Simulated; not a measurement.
**Single-point calculation, with input and output: PN**

PN (phosphorous nitride), computed with SVWN5/6-31G*, RKS.

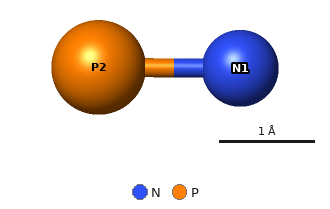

The input geometry (ball-and-stick view, seen at a tilt; atoms are numbered from 1 in the order of the input). Bond lengths as drawn: N–P 1.49 Å.

### Input file
```yaml
crystal:
  periodic: [false, false, false]
  atoms:
    - {symbol: "N", position_ang: [0.000000, 0.000000, 0.000000]}
    - {symbol: P, position_ang: [0.000000, 0.000000, 1.490866]}
basis:
  gaussian:
    orbitals: 6-31G_st_-spherical.json
    final_grid:
      core_spheres: 5
      valence_spheres: 4
      degree: 17
hamiltonian:
  xc: {name: SVWN5}
```

Hardware: 1 thread of Arm Neoverse V2, 24 GiB of memory available, shared host.

Run as:
```bash
dft run job.yaml --threads 1 --pin off --max-ram 3480MiB --events-out events.jsonl --progress --plain --runs-dir runs
```

### What the program printed
```
Functional definition: SVWN5
  name "SVWN5"
  exchange = slater_x
  correlation = vwn5_c
382 factors; their error is unknown
mean field evaluation 1: about -10717.5735 eV, gradient 7.4e1 eV
mean field evaluation 2: about -10617.8291 eV, gradient 1.6e2 eV
mean field evaluation 4: about -10730.2202 eV, gradient 1.1e1 eV
mean field evaluation 8: about -10730.6007 eV, gradient 6.6e-2 eV
mean field evaluation 16: about -10730.5907 eV, gradient 2.4e-6 eV
mean field -10730.59067957 eV, -394.3419340186 hartree, gradient 2.4e-6 eV, S^2 0.000000; 0 other end points of the search recorded, 0 dependent functions left out
reference -10730.59069377 eV, -394.3419345404 hartree; 11, 11 occupied and 21, 21 virtual orbitals, 382 factors
Total energy: -10730.59069377 eV, -394.3419345404 hartree
```

### Key numbers

| quantity | value |
| --- | --- |
| outcome | converged |
| total energy | −394.341935 hartree |
| basis functions | 32 |
| SCF solution under orbital rotations | stable |
| peak memory | 0.093 GiB |

Cost: the run behind this (2 atoms in its input) took 0.12 s (wall time) on one thread of Arm Neoverse V2. The machine was shared, so the time is rough. The program was a development build.
